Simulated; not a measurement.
## Run report: EuTiO3, single-point calculation (part 1 of 3)

EuTiO3 (Pm-3m, 5 atoms in the cell), computed with DFT PBE+U, spin-orbit coupling, plane waves, PAW, Ueff = 1 eV on Eu atom 1 f.

The structure was built on a prototype by a generator; it need not be a known phase. It belongs to a series of runs on one base structure; here: spin-orbit coupling, direction held. Figures and captions count atoms from 1; the log counts them from 0 in places.

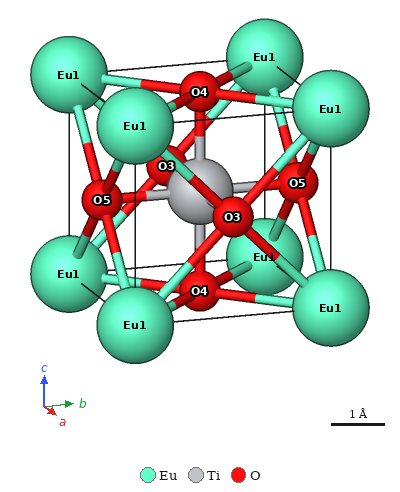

Fig. 1: The structure (ball-and-stick view of the cell of the calculation, seen slightly off an axis; atoms are numbered from 1 in the order of the input). An atom can appear more than once, as a periodic image.

### Input file
```yaml
crystal:
  lattice:
    - [3.90500125, 0.0, 0.0]
    - [0.0, 3.90500125, 0.0]
    - [0.0, 0.0, 3.90500125]
  atoms:
    - { symbol: Eu, position: [0.0, 0.0, 0.0], spin: 7.0, spin_axis: [0.57735, 0.57735, 0.57735] }
    - { symbol: Ti, position: [0.5, 0.5, 0.5] }
    - { symbol: O, position: [0.0, 0.5, 0.5] }
    - { symbol: O, position: [0.5, 0.5, 0.0] }
    - { symbol: O, position: [0.5, 0.0, 0.5] }
basis:
  ecutwfc: 420
  ecutrho_ratio: 4
kpoints:
  mp_grid: { grid: [5, 5, 5] }
hamiltonian:
  xc: pbe
  hubbard:
    sites:
      - { site: 0, l: f, u_eff: 1.0, starting_ns: [{ occupation_matrix: s0 }] }
    occupation_matrices:
      s0:
        spinor_matrix:
          - [[0.76924, 0.0], [0.0, 0.0], [0.0, 0.0], [0.0, 0.0], [0.0, 0.0], [0.0, 0.0], [0.0, 0.0], [0.27424, -0.27424], [0.0, 0.0], [0.0, 0.0], [0.0, 0.0], [0.0, 0.0], [0.0, 0.0], [0.0, 0.0]]
          - [[0.0, 0.0], [0.76924, 0.0], [0.0, 0.0], [0.0, 0.0], [0.0, 0.0], [0.0, 0.0], [0.0, 0.0], [0.0, 0.0], [0.27424, -0.27424], [0.0, 0.0], [0.0, 0.0], [0.0, 0.0], [0.0, 0.0], [0.0, 0.0]]
          - [[0.0, 0.0], [0.0, 0.0], [0.76924, 0.0], [0.0, 0.0], [0.0, 0.0], [0.0, 0.0], [0.0, 0.0], [0.0, 0.0], [0.0, 0.0], [0.27424, -0.27424], [0.0, 0.0], [0.0, 0.0], [0.0, 0.0], [0.0, 0.0]]
          - [[0.0, 0.0], [0.0, 0.0], [0.0, 0.0], [0.76924, 0.0], [0.0, 0.0], [0.0, 0.0], [0.0, 0.0], [0.0, 0.0], [0.0, 0.0], [0.0, 0.0], [0.27424, -0.27424], [0.0, 0.0], [0.0, 0.0], [0.0, 0.0]]
          - [[0.0, 0.0], [0.0, 0.0], [0.0, 0.0], [0.0, 0.0], [0.76924, 0.0], [0.0, 0.0], [0.0, 0.0], [0.0, 0.0], [0.0, 0.0], [0.0, 0.0], [0.0, 0.0], [0.27424, -0.27424], [0.0, 0.0], [0.0, 0.0]]
          - [[0.0, 0.0], [0.0, 0.0], [0.0, 0.0], [0.0, 0.0], [0.0, 0.0], [0.76924, 0.0], [0.0, 0.0], [0.0, 0.0], [0.0, 0.0], [0.0, 0.0], [0.0, 0.0], [0.0, 0.0], [0.27424, -0.27424], [0.0, 0.0]]
          - [[0.0, 0.0], [0.0, 0.0], [0.0, 0.0], [0.0, 0.0], [0.0, 0.0], [0.0, 0.0], [0.76924, 0.0], [0.0, 0.0], [0.0, 0.0], [0.0, 0.0], [0.0, 0.0], [0.0, 0.0], [0.0, 0.0], [0.27424, -0.27424]]
          - [[0.27424, 0.27424], [0.0, 0.0], [0.0, 0.0], [0.0, 0.0], [0.0, 0.0], [0.0, 0.0], [0.0, 0.0], [0.22076, 0.0], [0.0, 0.0], [0.0, 0.0], [0.0, 0.0], [0.0, 0.0], [0.0, 0.0], [0.0, 0.0]]
          - [[0.0, 0.0], [0.27424, 0.27424], [0.0, 0.0], [0.0, 0.0], [0.0, 0.0], [0.0, 0.0], [0.0, 0.0], [0.0, 0.0], [0.22076, 0.0], [0.0, 0.0], [0.0, 0.0], [0.0, 0.0], [0.0, 0.0], [0.0, 0.0]]
          - [[0.0, 0.0], [0.0, 0.0], [0.27424, 0.27424], [0.0, 0.0], [0.0, 0.0], [0.0, 0.0], [0.0, 0.0], [0.0, 0.0], [0.0, 0.0], [0.22076, 0.0], [0.0, 0.0], [0.0, 0.0], [0.0, 0.0], [0.0, 0.0]]
          - [[0.0, 0.0], [0.0, 0.0], [0.0, 0.0], [0.27424, 0.27424], [0.0, 0.0], [0.0, 0.0], [0.0, 0.0], [0.0, 0.0], [0.0, 0.0], [0.0, 0.0], [0.22076, 0.0], [0.0, 0.0], [0.0, 0.0], [0.0, 0.0]]
          - [[0.0, 0.0], [0.0, 0.0], [0.0, 0.0], [0.0, 0.0], [0.27424, 0.27424], [0.0, 0.0], [0.0, 0.0], [0.0, 0.0], [0.0, 0.0], [0.0, 0.0], [0.0, 0.0], [0.22076, 0.0], [0.0, 0.0], [0.0, 0.0]]
          - [[0.0, 0.0], [0.0, 0.0], [0.0, 0.0], [0.0, 0.0], [0.0, 0.0], [0.27424, 0.27424], [0.0, 0.0], [0.0, 0.0], [0.0, 0.0], [0.0, 0.0], [0.0, 0.0], [0.0, 0.0], [0.22076, 0.0], [0.0, 0.0]]
          - [[0.0, 0.0], [0.0, 0.0], [0.0, 0.0], [0.0, 0.0], [0.0, 0.0], [0.0, 0.0], [0.27424, 0.27424], [0.0, 0.0], [0.0, 0.0], [0.0, 0.0], [0.0, 0.0], [0.0, 0.0], [0.0, 0.0], [0.22076, 0.0]]
    ns_hold: { iters: 8 }
scf:
  occupations: { method: gaussian, width: 0.05 }
  lower_state_search: "off"
  max_iter: 150
output:
  forces: true
  stress: true
  eigenvalues: true
  populations: true
  hubbard: { sites: [{ site: 0, l: f }] }
magnetization:
  noncollinear: true
  spin_orbit: true
  spin_locking: { lock_directions: true }
```

Hardware: 4 threads of AMD EPYC (Zen 3), 32 GiB of memory available, shared host.

Command:
```bash
dft run input.yaml --threads 4 --pin off --max-ram 6144MiB --backend cpu --events-out ev --progress --plain --runs-dir out
```

### The program's output
```
Warning: output.stress: scf.convergence.dr2_threshold = 1e-7 eV (the SCF's general default) is looser than the 5e-10 eV advised for a printed stress (1e-10 eV for each atom of the cell: 5). What an SCF threshold leaves in a stress goes as its square root, and in the free energy as the threshold itself, and one threshold admits the most on a small cell: of the crystals measured, under no hybrid functional and no lock of the moments, on runs that ended without the residual-converged pass, on stresses that held no estimate of that error, the worst erred by over 100 MPa in a component at 1e-7 eV an atom and by under 5 at 1e-10. Set scf.convergence.dr2_threshold to 5e-10 eV or tighter. The threshold is an SCF's pass mark: one that does not reach it within its budget of iterations ends unconverged, or closes short of it on a stop that the run arms, and scf.convergence.dr2_threshold's page says what that costs each kind of run
Warning: output.stress: the lock of the moments that magnetization.spin_locking holds to the close lets an SCF meet its threshold on dr2 anywhere within the lock's freeze window, and the stress can move with the moments there: no threshold on dr2 bounds that. The window is the square root of the freeze energy over magnetization.spin_locking.lambda. Set magnetization.spin_locking.freeze_energy_tol to 1e-7 of magnetization.spin_locking.lambda or tighter (1e-7 eV at magnetization.spin_locking.lambda's default), and hold the SCF's own gates tight with it: the threshold on dr2 and, on a non-collinear run, whose gate on the magnetisation can be let go, scf.convergence.magnetization_residual_energy_tol, under 2e-7 eV over the cell's volume in cubic angstroms (a run under these bars is not thereby shown to hold its stress)
Eu: projections on atomic orbitals take those of the free atom [Kr 4d10] 4f7 5s2 5p6 5d0 6s2, of charge +0.00 (hamiltonian.pseudopotentials.projection_atoms); the dataset's partial waves leave at most 9.9e-4 of an orbital's norm unspanned inside its sphere
Ti: projections on atomic orbitals take those of the free atom [Ne] 3s2 3p6 3d2 4s2, of charge +0.00 (hamiltonian.pseudopotentials.projection_atoms); the dataset's partial waves leave at most 2.6e-10 of an orbital's norm unspanned inside its sphere
O: projections on atomic orbitals take those of the free atom [He] 2s2 2p4, of charge +0.00 (hamiltonian.pseudopotentials.projection_atoms); the dataset's partial waves leave at most 1.5e-11 of an orbital's norm unspanned inside its sphere
band count auto-derived: 62, from the close of a first SCF at 58 (N_el = 47.0; filled up to band 47; 58 by the electrons, moments and atoms)
Engine: dft, x86_64-unknown-linux-gnu
Pseudopotentials: kind: paw_fr
Pseudopotential: Eu, paw_fr, valence charge 17, recommended cutoff 420 eV (normal), Eu.paw#standard-fr
Pseudopotential: Ti, paw_fr, valence charge 12, recommended cutoff 420 eV (normal), Ti.paw#standard-fr
Pseudopotential: O, paw_fr, valence charge 6, recommended cutoff 420 eV (normal), O.paw#standard-fr
Functional definition: PBE
  parameter kappa = 0.804
  parameter beta = 0.06672455060314922
  exchange = pbe_x(kappa = kappa, mu = beta*pi^2/3)
  correlation = pbe_c(beta = beta)
Crystal: 5 atoms, lattice volume = 59.547 Å³
Basis set: ecut = 420 eV, 1189 PW (Γ), exchange–correlation on 54×54×54 points (8 copies of the dense FFT grid, shifted against one another)
Bands: 58, of which v1, the nominal top of the filled ones, is band 47 counted from 1 (46 counted from 0)
Symmetry: 6 space group operations + 6 with time reversal
Magnetic group: BNS 166.101 (UNI 1331), of the structure as read, at distance tolerance 3.9e-5 Å
k-points: 19 of 125 (time reversal used)
Projection manifold: j_resolved (fully-relativistic pseudo-atomic orbitals)
Non-local potential: Eu, projectors of the file, l = 0: 3, l = 1: 4, l = 2: 4, l = 3: 6
Non-local potential: Ti, projectors of the file, l = 0: 3, l = 1: 4, l = 2: 6, l = 3: 2
Non-local potential: O, projectors of the file, l = 0: 2, l = 1: 4, l = 2: 2
PAW form: soft (Blöchl's): semilocal exchange-correlation on the pseudo side does not see the compensation charge
PAW one-centre angular grid: Eu, 590 points (default); XC on 64 Gauss nodes
PAW one-centre angular grid: Ti, 590 points (default); XC on 96 Gauss nodes
PAW one-centre angular grid: O, 110 points (default); XC on 64 Gauss nodes
Initial density: superposition of atomic densities (chi_scale 0.1, normalization cell, long waves kept (reshape's long-wave potential 0.01 eV rms))
Starting moments: Σ|m| = 7 μB on 1 of 5 sites
Initial wavefunctions: pseudopotential atomic-orbital guess
Functional: x = pbe(κ = 0.804, μ = 0.2195149727645171), c = pbe(β = 0.06672455060314922)
```

Timing: the run behind this (5 atoms in its input) needed 60 s (wall time) on 4 threads of AMD EPYC 7R43 (Zen 3). The machine was shared, so the time is rough. The program was a development build.
